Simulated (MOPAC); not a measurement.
# PM3 run of CdN2H4 (SMILES [NH2][Cd][NH2])

What is the vertical ionisation energy of CdN2H4 at PM3? 

The results are computed with MOPAC 23.2.5.

8 further runs of the same task are left out: 8 set aside as unsound or not needed.

## (1) The molecule

CdN2H4 has 7 atoms, charge 0, and is taken as a singlet. As SMILES, `[NH2][Cd][NH2]`. The shape was relaxed beforehand at PM3.

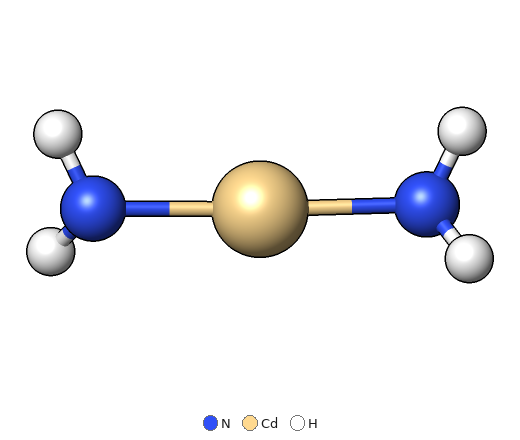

The structure, seen from a chosen angle (nitrogen blue, cadmium orange, hydrogen white).

## (2) The harmonic vibrations at PM3

Contents of run.mop:

```
PM3 FORCE SINGLET THERMO AUX(PRECISION=9) THREADS=1
CdH4N2 charge 0

N     -1.842873 1     0.269780 1    -0.828464 1
Cd    -0.057705 1    -0.036417 1     0.110628 1
N      1.758023 1    -0.324826 1     0.995140 1
H     -2.507874 1    -0.473999 1    -0.748450 1
H     -1.787377 1     0.479573 1    -1.805626 1
H      1.864716 1     0.074486 1     1.906729 1
H      2.550259 1    -0.013383 1     0.468545 1
```

Run with:

```bash
$ mopac run.mop
```

run.out:

```text
MOPAC v23.2.5
PM3 CALCULATION RESULTS
[...]
           Empirical Formula: H4 N2 Cd  =     7 atoms
      MOLECULAR POINT GROUP   :   C2
[...]
 DIPOLE           X         Y         Z       TOTAL
 POINT-CHG.     0.002    -0.129     0.001     0.129
 HYBRID        -0.012     0.809     0.013     0.810
 SUM           -0.010     0.680     0.014     0.680
          GRADIENT NORM =   0.13000
[...]
          ZERO POINT ENERGY      29.691 KCAL/MOL
[...]
 FREQUENCY            40.58         N 3 -- H 7         +12.3% (999.0%)      8.0%
[...]
 FREQUENCY            95.17         Cd2 -- N 3         +17.8% (404.2%)      0.0%
[...]
 FREQUENCY          3378.17         N 3 -- H 7         +13.6% ( 51.7%)     96.8%
[...]
 FREQUENCY          3378.27         N 1 -- H 5         +13.6% ( 51.7%)     96.8%
[...]
 FREQUENCY          3530.38         N 3 -- H 6         +13.1% ( 48.6%)     98.7%
[...]
 FREQUENCY          3531.59         N 1 -- H 4         +13.1% ( 48.6%)     98.7%
[...]
   TEMP. (K)   PARTITION FUNCTION   H.O.F.    ENTHALPY  HEAT CAPACITY ENTROPY
                                   KCAL/MOL   CAL/MOLE    CAL/K/MOL  CAL/K/MOL
 298.00  VIB.     0.5939D+02                  2184.3124    12.8270    15.4458
         ROT.     0.9809D+04                   888.2803     2.9808    21.2454
         INT.     0.5826D+06                  3072.5927    15.8078    36.6913
         TRA.     0.1679D+28                  1480.4672     4.9680    40.8121
         TOT.                       74.002    4553.0598    20.7758    77.5034
 200.00  VIB.     0.1675D+02                  1074.7329     9.5690    10.9741
         ROT.     0.5393D+04                   596.1613     2.9808    20.0567
[...]
           FORCE CONSTANT IN CARTESIAN COORDINATES (Millidynes/A)
    ATOM   CHEMICAL       X               Y               Z
   NUMBER   SYMBOL  FORCE CONSTANT  FORCE CONSTANT  FORCE CONSTANT
      1       N        4.984542        7.288844        3.765443
      2      Cd        4.319493        0.299062        0.231159
      3       N        4.923203        7.448511        3.667115
      4       H        1.564535        3.054434        3.027726
      5       H        1.560358        5.602691        0.481243
      6       H        1.654316        3.129027        2.863350
      7       H        1.419546        5.724127        0.500619
[...]
 * JOB ENDED NORMALLY *
[...]
```

Run time: 0.1 s. Hardware: 1 thread of Arm Neoverse N1, shared host.

## (3) The doublet cation: a single-point energy at PM3

Contents of cdh4n2.mop:

```
PM3 1SCF DISP CHARGE=1 UHF DOUBLET AUX(PRECISION=9) THREADS=1
CdH4N2

N     -1.842873 +1     0.269780 +1    -0.828464 +1
Cd    -0.057705 +1    -0.036417 +1     0.110628 +1
N      1.758023 +1    -0.324826 +1     0.995140 +1
H     -2.507874 +1    -0.473999 +1    -0.748450 +1
H     -1.787377 +1     0.479573 +1    -1.805626 +1
H      1.864716 +1     0.074486 +1     1.906729 +1
H      2.550259 +1    -0.013383 +1     0.468545 +1
```

Run with:

```bash
$ mopac cdh4n2.mop
```

cdh4n2.out:

```text
MOPAC v23.2.5
PM3 CALCULATION RESULTS
[...]
           Empirical Formula: H4 N2 Cd  =     7 atoms
      MOLECULAR POINT GROUP   :   C2
[...]
     SCF FIELD WAS ACHIEVED
[...]
                              SUM =        246.10789 KCAL/MOL = FINAL HEAT OF FORMATION
          TOTAL ENERGY            =       -399.29520 EV
          ELECTRONIC ENERGY       =       -948.86242 EV
          CORE-CORE REPULSION     =        549.56722 EV
          COSMO AREA              =         95.33 SQUARE ANGSTROMS
          COSMO VOLUME            =         71.04 CUBIC ANGSTROMS
          IONIZATION POTENTIAL    =         12.185418 EV
          ALPHA SOMO LUMO (EV)    =        -16.201 -4.595
          BETA  SOMO LUMO (EV)    =        -12.185 -6.549
          NO. OF ALPHA ELECTRONS  =          8
          NO. OF BETA  ELECTRONS  =          7
          MOLECULAR WEIGHT        =        144.4550         POINT GROUP:  C2
[...]
                             CARTESIAN COORDINATES
   1    N       -1.842873000     0.269780000    -0.828464000
   2   Cd       -0.057705000    -0.036417000     0.110628000
   3    N        1.758023000    -0.324826000     0.995140000
   4    H       -2.507874000    -0.473999000    -0.748450000
   5    H       -1.787377000     0.479573000    -1.805626000
   6    H        1.864716000     0.074486000     1.906729000
   7    H        2.550259000    -0.013383000     0.468545000
           Empirical Formula: H4 N2 Cd  =     7 atoms
      MOLECULAR POINT GROUP   :   C2
[...]
              NET ATOMIC CHARGES AND DIPOLE CONTRIBUTIONS
  ATOM NO.   TYPE          CHARGE      No. of ELECS.   s-Pop       p-Pop
    1          N          -0.174008        5.1740     1.56717     3.60684
    2         Cd           1.054331        0.9457     0.88372     0.06195
    3          N          -0.173522        5.1735     1.56711     3.60642
    4          H           0.073882        0.9261     0.92612
    5          H           0.072671        0.9273     0.92733
    6          H           0.073938        0.9261     0.92606
    7          H           0.072708        0.9273     0.92729
 DIPOLE           X         Y         Z       TOTAL
 POINT-CHG.     0.073     0.041    -0.117     0.144
 HYBRID         0.330     0.201    -0.582     0.698
 SUM            0.403     0.242    -0.699     0.842
[...]
                    (S**2)  =    1.174310
[...]
 * JOB ENDED NORMALLY *
[...]
```

It took 0.04 s on 1 thread of Arm Neoverse N1, shared host.

## (4) Summary of results

At PM3:

| quantity | value |
| --- | --- |
| run 2, PM3: heat of formation | 74.0 kcal/mol |
| run 2, PM3: lowest harmonic wavenumber | 41 cm⁻¹ |
| run 2, PM3: highest harmonic wavenumber | 3532 cm⁻¹ |
| run 2, PM3: zero-point energy | 124.2 kJ/mol |
| doublet cation: total energy | -14.67383 Eh |
| doublet cation: HOMO energy (over α and β) | -12.19 eV |
| doublet cation: LUMO energy (over α and β) | -6.55 eV |
| doublet cation: heat of formation | 246.1 kcal/mol |
| doublet cation: ⟨S²⟩ | 1.174 |
| vertical ionisation energy (to the doublet cation) | 7.463 eV |

**Reading.** The vertical ionisation energy comes to 7.46 eV (720 kJ/mol). All 15 modes (run 2, PM3) are real, so the shape is a minimum at this level. ⟨S²⟩ (doublet cation) is 1.17 where a pure doublet has 0.75: the reference is spin-contaminated.
